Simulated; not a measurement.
# Barriers and T(E) in SiC/NbB2, part 3 of 6

Wanted: barrier heights, local density of states and T(E) for SiC/NbB2. The semiconductor is SiC zinc blende(111), undoped, with its far face capped by hydrogen, and the metal is NbB2 AlB2(0001), in direct contact. After relaxation the nearest pair at the metal is Nb–Si at 2.99 Å, at a slant. The common net has a side of 3.097 Å, which strains the semiconductor by +0.0 % and the metal by -0.4 %, against typed lattice constants near PBE's. The first steps treat the bulk crystals alone.

PBE DFT, plane waves, PAW files (the session's first sound run).

So far. Step 2 (Layer spacing of the electrode, 6 atoms, electrode SiC …): Little changed from the start: no atom moved by 0.005 Å and no cell edge by 0.1 %.

## Step 4: Relaxation

System of this step: SiC/NbB2. The cell holds 20 atoms: 6 C, 6 Si, 3 Nb, 4 B and 1 H. Cell: a = 3.097 Å, b = 3.097 Å, c = 38.114 Å, α = 90.0°, β = 90.0°, γ = 120.0°. Vacuum lies along c.

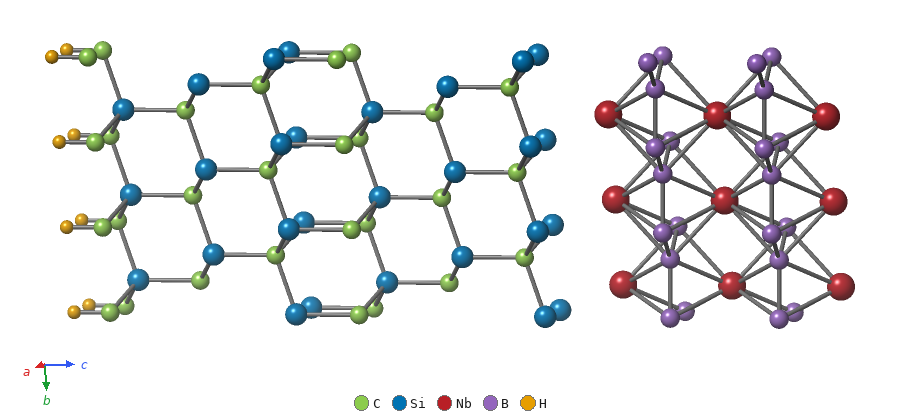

The cell of this step (carbon green, silicon blue, niobium red, boron purple, hydrogen orange). Bonds to atoms that aren't drawn are left out. 1×3×1 cells are drawn. Some periodic images of atoms are drawn too.

The bonds at the contact set its dipole, and with it the barrier heights, so the interface is relaxed first in a short slab. The dipole correction removes the field between the unlike outer faces.

Input file input.yaml:

```yaml
crystal:
  lattice:
    - [3.097, 0.0, 0.0]
    - [-1.5485, 2.6820806755, 0.0]
    - [0.0, 0.0, 38.1140617208]
  atoms:
    - { symbol: C, position: [0.0, 0.0, 0.209896286] }
    - { symbol: Si, position: [0.33333333, 0.66666667, 0.2264837806] }
    - { symbol: C, position: [0.33333333, 0.66666667, 0.2762462643] }
    - { symbol: Si, position: [0.66666667, 0.33333333, 0.2928337588] }
    - { symbol: C, position: [0.66666667, 0.33333333, 0.3425962425] }
    - { symbol: Si, position: [0.0, 0.0, 0.3591837371] }
    - { symbol: C, position: [0.0, 0.0, 0.4095588457] }
    - { symbol: Si, position: [0.33333333, 0.66666667, 0.4261463403] }
    - { symbol: C, position: [0.33333333, 0.66666667, 0.475908824] }
    - { symbol: Si, position: [0.66666667, 0.33333333, 0.4924963186] }
    - { symbol: C, position: [0.66666667, 0.33333333, 0.5422588023] }
    - { symbol: Si, position: [0.0, 0.0, 0.5588462968] }
    - { symbol: Nb, position: [0.33333333, 0.66666667, 0.6153800388] }
    - { symbol: B, position: [0.66666667, 0.33333333, 0.6590609576] }
    - { symbol: B, position: [0.0, 0.0, 0.6590609576] }
    - { symbol: Nb, position: [0.33333333, 0.66666667, 0.7027418764] }
    - { symbol: B, position: [0.66666667, 0.33333333, 0.7464227952] }
    - { symbol: B, position: [0.0, 0.0, 0.7464227952] }
    - { symbol: Nb, position: [0.33333333, 0.66666667, 0.790103714] }
    - { symbol: H, position: [0.0, 0.0, 0.1810355467] }
kpoints:
  mp_grid: { grid: [8, 8, 1] }
scf:
  occupations: { method: fermi_dirac, width: 0.1 }
  max_iter: 150
hamiltonian:
  xc: pbe
efield:
  axis: 3
  dipole_correction: true
relax:
  f_tol: 0.04
  max_steps: 60
output:
  forces: true
```

Command:

```console
dft run input.yaml --threads 4 --pin off --max-ram 12288MiB --backend cpu --events-out ev --progress --plain --runs-dir out
```

Numbers of over 12 decimals in the logs are rounded to 6 here.

Output:

```text
[...]
Crystal: 20 atoms, lattice volume = 316.591 Å³
Basis set: ecut = 420 eV, 6139 PW (Γ), exchange–correlation on 48×48×512 points (8 copies of the dense FFT grid, shifted against one another)
Bands: 70, of which v1, the nominal top of the filled ones, is band 50 counted from 1 (49 counted from 0)
Symmetry: 6 space group operations
[...]
k-points: 10 of 64 (time reversal used)
[...]
SCF iter   1: F=—  HF=-19621.950720 eV  |F-HF|=—  |Δ(HF+E_count)|=         —  Δρ=8.37e-3  dr2=1.01e1  ethr=1.77e-3  p=-0.106 e·Å  D=-6.05e-2 V/Å  ΔV_dip=2.31 eV  dr2_dipole=2.39e0  V_vac-E_F(+/−)=4.77/2.46 eV  ⟨swp⟩=13.1  Hψ=4363  notcnv=0  defer=18
efield: sawtooth ramp at fractional position 0.9356 (placed from the atoms, in the widest stretch of the axis that holds none; the zero of the levels goes with the place), width 0.1000; the density the first Hamiltonian is built on has a dipole p = -0.106 e·Å; the dipole correction subtracts the counter field D = -6.05e-2 V/Å, which shifts the + side's vacuum level by +2.31 eV against the − side's; the planar-averaged density in the ramp window peaks in size at 8.5e-5 e/Å³
[...]
SCF iter   2: F=—  HF=-19622.683675 eV  |F-HF|=—  |Δ(HF+E_count)|=   7.33e-1  Δρ=2.31e-2  dr2=6.37e1  ethr=1.77e-3  p=0.080 e·Å  D=4.55e-2 V/Å  ΔV_dip=-1.74 eV  dr2_dipole=6.22e1  V_vac-E_F(+/−)=4.62/6.36 eV  ⟨swp⟩=5.1  Hψ=1236  notcnv=0  defer=45  recentre
[...]
SCF iter  14: F=-19621.798273 eV  HF=-19621.798278 eV  |F-HF|=5.15e-6  |Δ(HF+E_count)|=   5.59e-6  Δρ=2.74e-5  dr2=7.00e-6  ethr=4.00e-8  p=-0.069 e·Å  D=-3.92e-2 V/Å  ΔV_dip=1.49 eV  dr2_dipole=3.58e-7  V_vac-E_F(+/−)=4.58/3.09 eV  ⟨swp⟩=5.1  Hψ=2288  notcnv=0
WARN: efield: at this solve's end the planar-averaged density reaches 5.05e-5 e/Å³ inside the ramp window [0.9093, 0.0618] (bound 1e-5 e/Å³); the window's nearer edge stands 4.54 Å from this solve's nearest atom along the axis. Its work functions, free energy, forces, stress, dipole, levels and responses can be off, and this figure does not tell by how much. A short vacuum, a low `basis.ecutwfc` or `basis.ecutrho_ratio` and negative occupations (`scf.occupations.method`) can put density there. See the manual's quickstart, § The vacuum guard
SCF 1 converged in 14 iterations: F = -19621.798273 eV  dr2 = 7.00e-6
[...]
relax step   1: F+E_penalty+E_count = -19621.79827301 eV  Δ(F+E_penalty+E_count) = +0.000e0 eV  max|allowed force component| = 2.307e0 eV/Å  Δτ_max = 0.0000 Å  (14 SCF iters, dr2 threshold 4.00e-5 eV, accepted)
[...]
SCF iter   1: F=—  HF=-19622.282490 eV  |F-HF|=—  |Δ(HF+E_count)|=         —  Δρ=1.03e-2  dr2=2.37e0  ethr=2.46e-3  p=-0.069 e·Å  D=-3.92e-2 V/Å  ΔV_dip=1.49 eV  dr2_dipole=3.41e-1  V_vac-E_F(+/−)=4.65/3.16 eV  ⟨swp⟩=1.1  Hψ=2682  notcnv=0  defer=41
efield: sawtooth ramp at fractional position 0.9356 (handed on by an earlier solve), width 0.1000; the density the first Hamiltonian is built on has a dipole p = -0.069 e·Å; the dipole correction subtracts the counter field D = -3.92e-2 V/Å, which shifts the + side's vacuum level by +1.49 eV against the − side's; the planar-averaged density in the ramp window peaks in size at 2.9e-5 e/Å³
[...]
SCF iter   2: F=—  HF=-19622.207255 eV  |F-HF|=—  |Δ(HF+E_count)|=   7.52e-2  Δρ=5.20e-3  dr2=2.61e-1  ethr=2.37e-3  p=-0.102 e·Å  D=-5.82e-2 V/Å  ΔV_dip=2.22 eV  dr2_dipole=4.91e-2  V_vac-E_F(+/−)=4.41/2.20 eV  ⟨swp⟩=3.8  Hψ=1207  notcnv=0  defer=39
[...]
SCF iter   9: F=-19622.146815 eV  HF=-19622.146826 eV  |F-HF|=1.13e-5  |Δ(HF+E_count)|=   7.31e-6  Δρ=3.83e-5  dr2=1.58e-5  ethr=1.00e-7  p=-0.063 e·Å  D=-3.59e-2 V/Å  ΔV_dip=1.37 eV  dr2_dipole=3.96e-9  V_vac-E_F(+/−)=4.43/3.06 eV  ⟨swp⟩=3.3  Hψ=2428  notcnv=0
[...]
SCF 2 converged in 9 iterations: F = -19622.146815 eV  dr2 = 1.58e-5
relax step   2: F+E_penalty+E_count = -19622.14681475 eV  Δ(F+E_penalty+E_count) = -3.485e-1 eV  max|allowed force component| = 5.724e-1 eV/Å  Δτ_max = 0.1989 Å  (9 SCF iters, dr2 threshold 1.00e-4 eV, accepted)
[...]
SCF iter   9: F=-19622.177254 eV  HF=-19622.177257 eV  |F-HF|=3.29e-6  |Δ(HF+E_count)|=   2.22e-7  Δρ=2.74e-5  dr2=5.71e-6  ethr=2.05e-8  p=-0.060 e·Å  D=-3.42e-2 V/Å  ΔV_dip=1.30 eV  dr2_dipole=2.24e-7  V_vac-E_F(+/−)=4.44/3.14 eV  ⟨swp⟩=5.1  Hψ=2323  notcnv=0
[...]
SCF 3 converged in 9 iterations: F = -19622.177254 eV  dr2 = 5.71e-6
relax step   3: F+E_penalty+E_count = -19622.17725408 eV  Δ(F+E_penalty+E_count) = -3.044e-2 eV  max|allowed force component| = 1.335e-1 eV/Å  Δτ_max = 0.1150 Å  (9 SCF iters, dr2 threshold 2.05e-5 eV, accepted)
[...]
relax step   4: F+E_penalty+E_count = -19622.17075231 eV  Δ(F+E_penalty+E_count) = +6.502e-3 eV  max|allowed force component| = 4.497e-1 eV/Å  Δτ_max = 0.0473 Å  (11 SCF iters, rejected (line search))
SCF iter   1: F=—  HF=-19622.182151 eV  |F-HF|=—  |Δ(HF+E_count)|=         —  Δρ=1.52e-3  dr2=2.39e-1  ethr=1.37e-3  p=-0.050 e·Å  D=-2.83e-2 V/Å  ΔV_dip=1.08 eV  dr2_dipole=1.00e-1  V_vac-E_F(+/−)=4.42/3.34 eV  ⟨swp⟩=2.1  Hψ=995  notcnv=0  defer=68
[...]
SCF iter  10: F=-19622.179449 eV  HF=-19622.179449 eV  |F-HF|=1.79e-8  |Δ(HF+E_count)|=   6.25e-8  Δρ=2.39e-6  dr2=4.10e-8  ethr=1.00e-10  p=-0.057 e·Å  D=-3.27e-2 V/Å  ΔV_dip=1.25 eV  dr2_dipole=6.11e-9  V_vac-E_F(+/−)=4.44/3.19 eV  ⟨swp⟩=5.1  Hψ=2331  notcnv=0
[...]
SCF 5 converged in 10 iterations: F = -19622.179449 eV  dr2 = 4.10e-8
relax step   5: F+E_penalty+E_count = -19622.17944947 eV  Δ(F+E_penalty+E_count) = -2.195e-3 eV  max|allowed force component| = 1.387e-2 eV/Å  Δτ_max = 0.0136 Å  (10 SCF iters, accepted)
SCF converged after 10 iterations
Free energy (F): -19622.179449 eV
[...]
Internal energy: -19622.013623 eV  (E = F + TS)
E sigma→0 (E₀):  -19622.096536 eV
Entropy (-TS):   -0.165827 eV (-8.291 meV/atom)
Fermi energy:    6.924406 eV
Dipole field:    D = -0.032791 V/Å  (p = -0.057371 e·Å, saw-weighted, corrected)
Work function:   Φ+ = 4.4423 eV   Φ− = 3.1933 eV
Levels:          The Fermi level and band energies are counted from a zero that moves with the ramp; work functions are not
Vacuum region:   at the solve's end the planar-averaged density reaches 5.13e-5 e/Å³ inside the ramp window [0.9093, 0.0618] (bound 1e-5 e/Å³)
[...]
--- Forces (eV/Å), atoms counted from 1 ---
  atom   1  C     -0.00000000    -0.00000000    -0.00053782
  atom   2  Si     0.00000000     0.00000000     0.00018549
  atom   3  C     -0.00000000    -0.00000000    -0.00107046
  atom   4  Si     0.00000000     0.00000000    -0.00105117
  atom   5  C     -0.00000000    -0.00000000    -0.00095575
  atom   6  Si     0.00000000     0.00000000     0.00116216
  atom   7  C     -0.00000000    -0.00000000     0.00351906
  atom   8  Si     0.00000000     0.00000000    -0.00193220
  atom   9  C     -0.00000000    -0.00000000     0.00513263
  atom  10  Si     0.00000000     0.00000000     0.00120609
  atom  11  C     -0.00000000    -0.00000000    -0.01387799
  atom  12  Si     0.00000000     0.00000000     0.00398413
  atom  13  Nb    -0.00000000    -0.00000000     0.00181922
  atom  14  B     -0.00000000    -0.00000000     0.00646744
  atom  15  B      0.00000000     0.00000000    -0.00060299
  atom  16  Nb     0.00000000     0.00000000    -0.00120454
  atom  17  B     -0.00000000    -0.00000000     0.00055672
  atom  18  B      0.00000000     0.00000000     0.00279202
  atom  19  Nb    -0.00000000    -0.00000000    -0.00489397
  atom  20  H      0.00000000     0.00000000    -0.00078653
  max |Σ_I F_I| component: 8.85e-5 eV/Å
--- Relaxed structure (5 steps of the walk, 4 accepted, 0 SCFs on fresh bases) ---
  F+E_penalty+E_count = -19622.17944947 eV   max|allowed force component| = 1.387e-2 eV/Å
  atoms:
    - { symbol: C, position: [1.295260195740675e-17, -1.582067777313816e-17, 0.209203] }
    - { symbol: Si, position: [0.333333, 0.666667, 0.224844] }
    - { symbol: C, position: [0.333333, 0.666667, 0.274573] }
    - { symbol: Si, position: [0.666667, 0.333333, 0.291187] }
    - { symbol: C, position: [0.666667, 0.333333, 0.340934] }
    - { symbol: Si, position: [1.295260195740675e-17, -1.582067777313816e-17, 0.357512] }
    - { symbol: C, position: [1.2952601957406749e-17, -1.5820677773138163e-17, 0.407272] }
    - { symbol: Si, position: [0.333333, 0.666667, 0.423849] }
    - { symbol: C, position: [0.333333, 0.666667, 0.473644] }
    - { symbol: Si, position: [0.666667, 0.333333, 0.490154] }
    - { symbol: C, position: [0.666667, 0.333333, 0.540034] }
    - { symbol: Si, position: [1.2952601957406749e-17, -1.5820677773138163e-17, 0.558190] }
    - { symbol: Nb, position: [0.333333, 0.666667, 0.620992] }
    - { symbol: B, position: [0.666667, 0.333333, 0.662155] }
    - { symbol: B, position: [1.2952601957406746e-17, -1.582067777313817e-17, 0.661714] }
    - { symbol: Nb, position: [0.333333, 0.666667, 0.705975] }
    - { symbol: B, position: [0.666667, 0.333333, 0.750138] }
    - { symbol: B, position: [1.2952601957406746e-17, -1.582067777313817e-17, 0.750179] }
    - { symbol: Nb, position: [0.333333, 0.666667, 0.789951] }
    - { symbol: H, position: [1.2952601957406752e-17, -1.5820677773138157e-17, 0.180185] }
```

The job ended after 31 s (4 threads of AMD EPYC 7R13 (Zen 3), shared host; peak memory 0.91 GiB).

Step by step:

```
step  energy less that of the first step (eV)  largest force component (eV/Å)
   1                                   0.0000                          2.3073
   2                                  -0.3485                          0.5724
   3                                  -0.3790                          0.1335
   4                                  -0.3725                          0.4497
   5                                  -0.3812                          0.0139
```

Relaxation step 4 was tried and not accepted.

The run keeps the 6 symmetry operations that it works with, so distortions that break them were not tested.

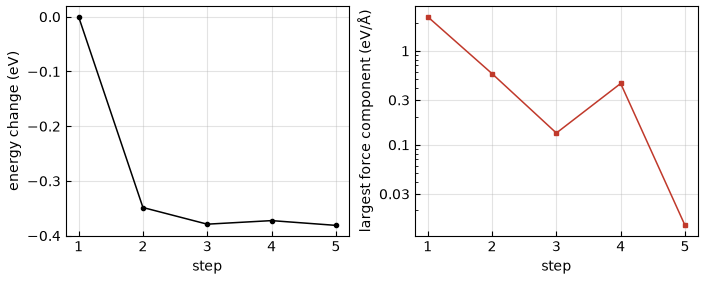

Energy and largest force along the relaxation.

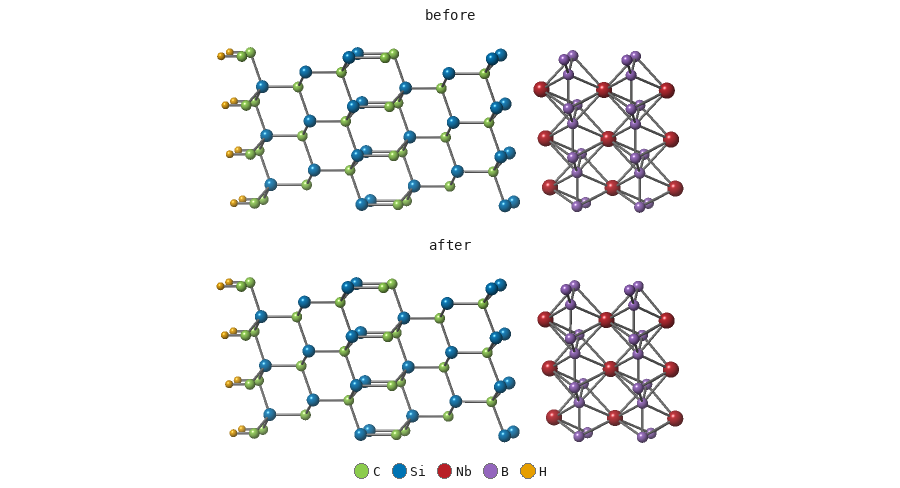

Before and after, at one scale. Bonds to atoms that aren't drawn are left out.

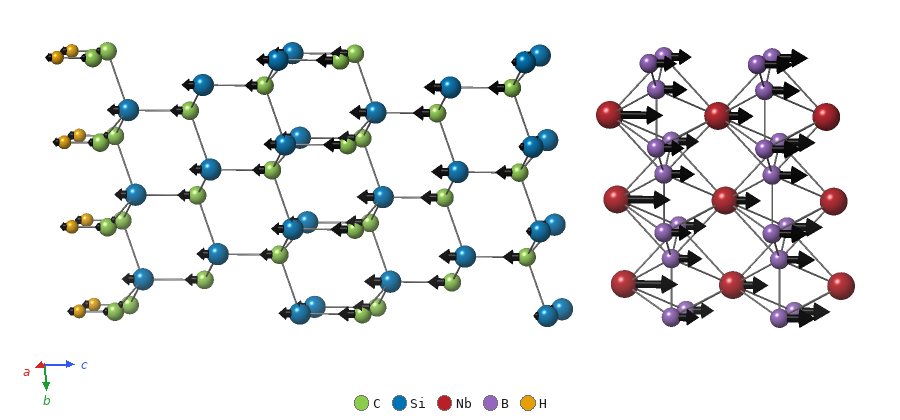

Displacements in the relaxation, exaggerated; the longest in the cell stands for 0.21 Å. Bonds to atoms that aren't drawn are left out. 1×3×1 cells are drawn. Some periodic images of atoms are drawn too.

The atoms that moved most (Å):

```
atom     dx     dy      dz  length
Nb13  0.000  0.000   0.214   0.214
 B18  0.000  0.000   0.143   0.143
 B17  0.000  0.000   0.142   0.142
Nb16  0.000  0.000   0.123   0.123
 B14  0.000  0.000   0.118   0.118
 B15  0.000  0.000   0.101   0.101
Si10  0.000  0.000  -0.089   0.089
 Si8  0.000  0.000  -0.088   0.088
```

This step gave:

* free energy: -19622.1794 eV
* Fermi energy: 6.924 eV

The largest force component on a free atom ends at 0.014 eV/Å. At one or more of this run's solves the program warned of density in the dipole ramp over its bound, where dipole, forces and levels can be off.

[end of part 3 of 6]

[Logs are printed without paths, hosts, clocks, repeated set-up lines and the standing remarks that a program may print on its own settings, such as how far it seeks lower states.]

[Hosts, paths, dates, database ids (printed as entryN), source tags and the programs' standing remarks are cut or masked in the printed files.]
